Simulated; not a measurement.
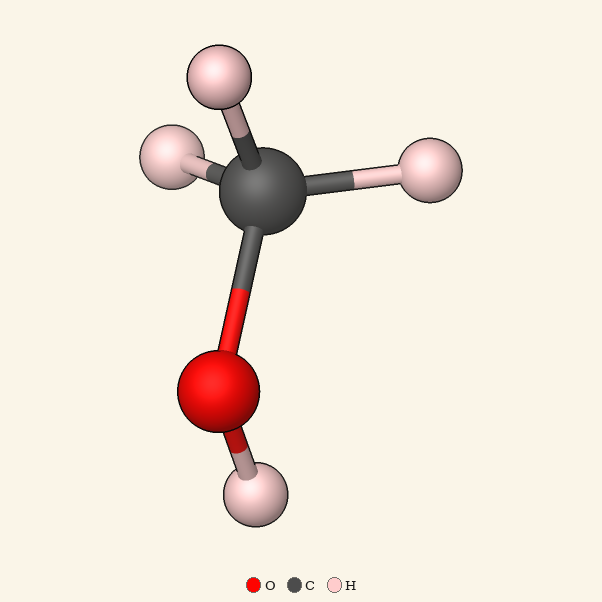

Every bond is drawn as one stick, whatever its order.

What is the molecular formula?

CH4O, 6 atoms: 1 carbon, 4 hydrogen and 1 oxygen.

Give the symmetry (Schoenflies symbol).

Cs.

How many atoms are distinct by symmetry?

5: 1 O, 1 C, 1 H, 1 H, 2 H.

How many bonds of each kind are drawn?

3 C–H, 1 C–O, 1 O–H. Sticks follow a distance rule.

More results for the same structure follow; atom numbers are the same in all pictures, views and colours differ. The geometry was computed by an optimisation with PBE0-D4/def2-TZVP.

**Geometry**

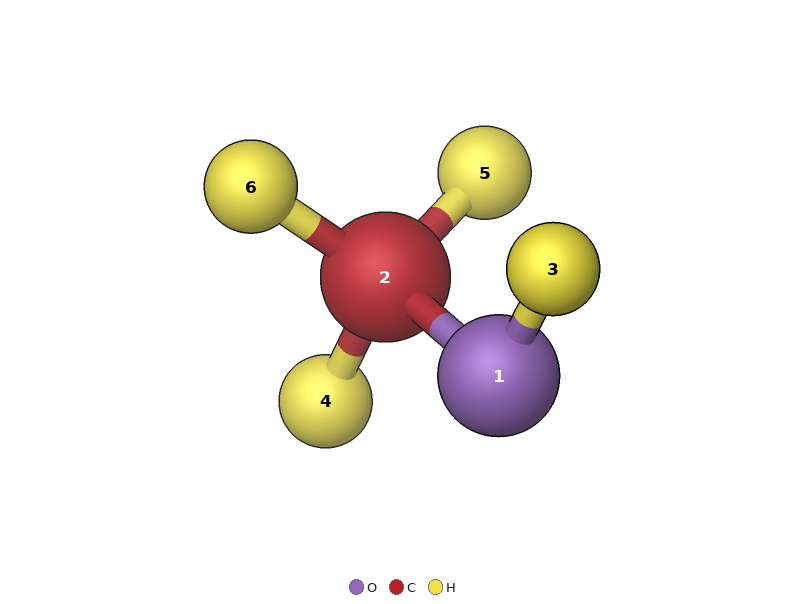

The atoms are numbered.

Give the bond lengths.

```json
{"bond": "O1–C2", "length (Å)": "1.409"}
{"bond": "O1–H3", "length (Å)": "0.959"}
{"bond": "C2–H4", "length (Å)": "1.090"}
{"bond": "C2–H5", "length (Å)": "1.097"}
{"bond": "C2–H6", "length (Å)": "1.097"}
```

**Electronic properties**

Properties computed with RKS PBE0-D4/def2-TZVPP.

Predict the main results.

- HOMO energy (Kohn–Sham orbital): −7.89 eV
- LUMO energy (Kohn–Sham orbital): 1.10 eV
- HOMO–LUMO gap: 8.99 eV

**Thermal motion**

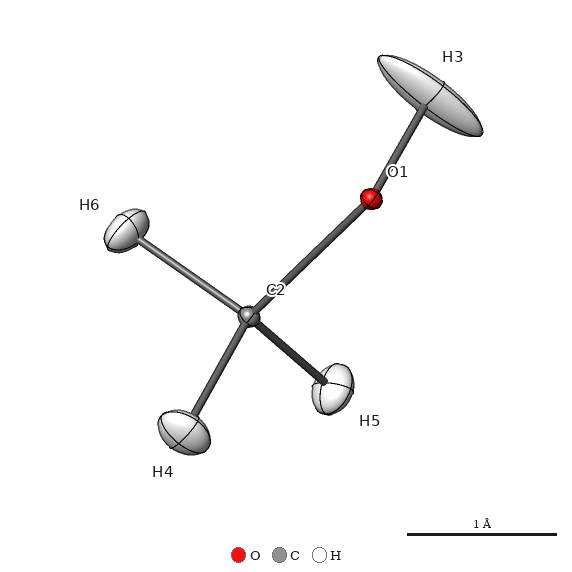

Displacement ellipsoids at the 50 % level, from the internal vibrations of the free molecule (harmonic, no overall translation or rotation; no half-axis is drawn under 0.075 Å). Vibrations computed with RKS PBE0-D4/def2-TZVP. Temperature: 400 K.

Which atom has the largest mean-square displacement?

H3, with U_eq = 0.0323 Å².

Does H3 move more along its bond or across it?

Across it: the root-mean-square amplitude is 0.064 Å along the bond and up to 0.283 Å across, since bending and torsion are softer than stretching.

List U_eq and the three principal root-mean-square amplitudes for each kind of atom.

| atom | U_eq (Å²) | rms amplitudes (Å) |
| --- | --- | --- |
| O1 | 0.00035 | 0.009, 0.022, 0.022 |
| C2 | 0.00045 | 0.017, 0.017, 0.028 |
| H3 | 0.0323 | 0.064, 0.112, 0.283 |
| H4 | 0.0108 | 0.072, 0.108, 0.124 |
| H5, H6 | 0.0100 | 0.072, 0.105, 0.117 |

**Vibrations**

Harmonic vibrations computed with RKS PBE0-D4/def2-TZVP at a stationary point of the same level.

How many vibrational modes are there, and where do they lie?

12 modes: 307, 1064, 1108, 1174, 1374, 1477, 1490, 1505, 3005, 3057, 3131, 3879 cm⁻¹.

**Charges**

The questions are on Mulliken charges. Properties computed with RKS PBE0-D4/def2-TZVP.

List the Mulliken charges.

```csv
atom,value (e)
O1,−0.46
C2,−0.19
H3,0.31
H4,0.13
H5,0.11
H6,0.11
```

Mulliken values depend strongly on the basis set and can even reverse the polarity of a bond.

Wall time of the runs with 6 atoms in the input: PBE0-D4/def2-TZVPP, 1 s; PBE0-D4/def2-TZVP relaxation, 5.5 s; PBE0-D4/def2-TZVP vibrational analysis, 20 s. They ran on 4 threads of AMD EPYC. Launch command: `dft run in.yaml --threads 4 --pin off --events-out ev --progress --plain --max-ram 9574MiB`. Each time covers all that its run computed. The hosts were shared with other jobs. The program was a development build.
